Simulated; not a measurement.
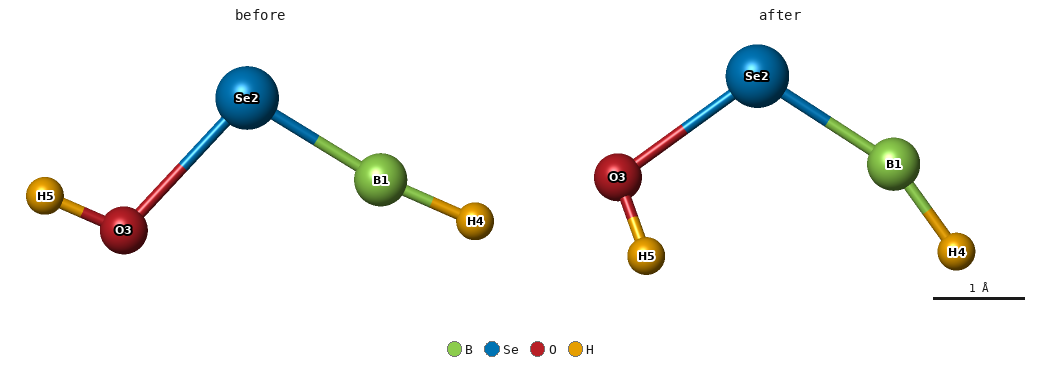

The structure of BH₂SeO (multiplicity 2) before (left) and after (right) a relaxation, at one scale.

A ball-and-stick model, seen face on.

The run was meant to prepare an end point of a later path (hydrogen shift) calculation, from a guessed geometry; whether the relaxed structure still is that end point isn't judged here.

All numbers below come from UKS r2SCAN-D4/def2-SVP.

Input
```yaml
crystal:
  periodic: [false, false, false]
  atoms:
    - { symbol: B, position_ang: [-1.25173, -0.34553, -0.53574] }
    - { symbol: Se, position_ang: [-0.14434, -0.53802, 0.79184] }
    - { symbol: O, position_ang: [1.39269, 0.60778, 0.20323] }
    - { symbol: H, position_ang: [-2.07509, -0.31255, -1.33129] }
    - { symbol: H, position_ang: [2.07848, 0.58833, 0.87195] }
magnetization:
  spin_polarized: true
  initial_magnetization: 1
basis:
  gaussian: { orbitals: def2-SVP }
hamiltonian:
  xc: r2scan
  dispersion: d4
relax:
  f_tol: 0.02
  max_steps: 50
```

Command:
```bash
dft run input.yaml --threads 2 --pin off --max-ram 3072MiB --backend cpu --events-out ev --progress --plain --runs-dir out
```

Summarise the run.

The relaxation stopped without meeting its thresholds, so the last structure isn't shown to be converged. It used up its limit of 50 steps. After 39 accepted moves (49 points after the start) the energy has fallen by 4.89 kcal/mol. Largest force component: 1.3 eV/Å at the start, 0.09 eV/Å at the end. The line search rejected the trial steps at points 9, 13, 22, 26, 31, 37, 42, 44 and more of the run, counted from 0. The forces were under the threshold at step 8 (counted from 0), but the run went on from there. The atom that moves furthest after the best rigid fit is H5 (1.12 Å). By element the largest moves are H 1.12 Å, O 0.67 Å, Se 0.27 Å, B 0.19 Å. Some distances before and after: Se2–O3 2.005 → 1.909 Å, B1–Se2 1.739 → 1.798 Å, B1–H4 1.145 → 1.193 Å, O3–H5 0.958 → 0.975 Å. Among the angles between lasting bonds that change: Se2–B1–H4 172.3° → 158.6°, B1–Se2–O3 101.6° → 111.1°, Se2–O3–H5 109.4° → 105.1°. Among other motions, groups turn about Se2–O3 by about 160°.

The r2SCAN-D4/def2-SVP relaxation behind this (5 atoms in its input) lasted 51 s of wall time on 2 threads of AMD EPYC 9R45 (Zen 5), with a peak memory of 0.21 GiB. The host was shared with other jobs. The program was a development build.
